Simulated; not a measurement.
# CH2O3: the cost of one run

Computed with an electronic-structure code, Gaussian basis. Level: PBE0-D4/def2-TZVP structures, single points in def2-TZVPP, no counterpoise correction.

Levels: SPW92, PBE-D4, BLYP-D4, r2SCAN-D4, B97M-V, PBE0-D4, B3LYP-D4, r2SCAN0-D4, BHLYP-D4, CAM-B3LYP-D4, wB97X-V, wB97M-V, B2PLYP, PBE-QIDH, RPA on PBE, Hartree-Fock, MP2, CCSD, CCSD(T).

Correlated methods freeze the cores. B3LYP uses VWN-RPA correlation. B2PLYP carries no dispersion term here.

94 further runs of the same task are left out: 94 set aside as unsound or not needed. Runs told in other sessions of the task aren't counted.

## 1. Where the work starts

The complex: 9 atoms, charge 0, spin multiplicity 1.

Atoms are counted from 1 here; the program's logs count them from 0.

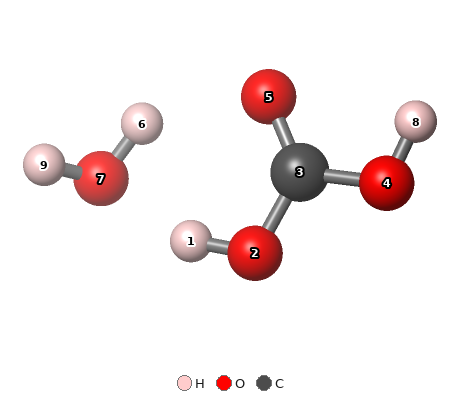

Start geometry, drawn with hydrogen pink, oxygen red, carbon dark grey; atoms are numbered from 1 in the order of the file.

As a file:

```
atom    x (Å)    y (Å)    z (Å)
  H1   0.1168  -1.0896  -0.4144
  O2  -0.6048  -0.6047  -0.8934
  C3  -0.7239   0.5685  -0.3232
  O4  -1.6804   1.2778  -0.9154
  O5  -0.0693   0.9813   0.6132
  H6   1.1285  -0.4684   1.0721
  O7   1.3097  -1.3760   0.7678
  H8  -1.7189   2.1224  -0.4508
  H9   2.2423  -1.4114   0.5441
```

Its parts: CH2O3 holds atoms 1, 2, 3, 4, 5, 8; H2O holds atoms 6, 7, 9. Each part counts its atoms afresh in its own runs.

## 2. Relaxing CH2O3 alone

Input file relax-a/in.yaml:

```yaml
crystal:
  periodic: [false, false, false]
  atoms:
    - {symbol: H, position_ang: [0.116822, -1.089592, -0.414427]}
    - {symbol: O, position_ang: [-0.604807, -0.604657, -0.893414]}
    - {symbol: C, position_ang: [-0.723945, 0.568482, -0.323249]}
    - {symbol: O, position_ang: [-1.680362, 1.277779, -0.915374]}
    - {symbol: O, position_ang: [-0.069339, 0.981349, 0.613219]}
    - {symbol: H, position_ang: [-1.718878, 2.122436, -0.450815]}
basis:
  gaussian: {orbitals: def2-TZVP}
hamiltonian: {xc: pbe0, dispersion: d4}
relax: {f_tol: 0.005, max_steps: 200}
```

Run with:

```bash
$ dft run in.yaml --threads 4 --pin off --events-out ev --progress --plain --max-ram 9574MiB
```

**Question.** How long does this run take on 4 threads of Arm Neoverse N1, shared host?

About 9.5 s.
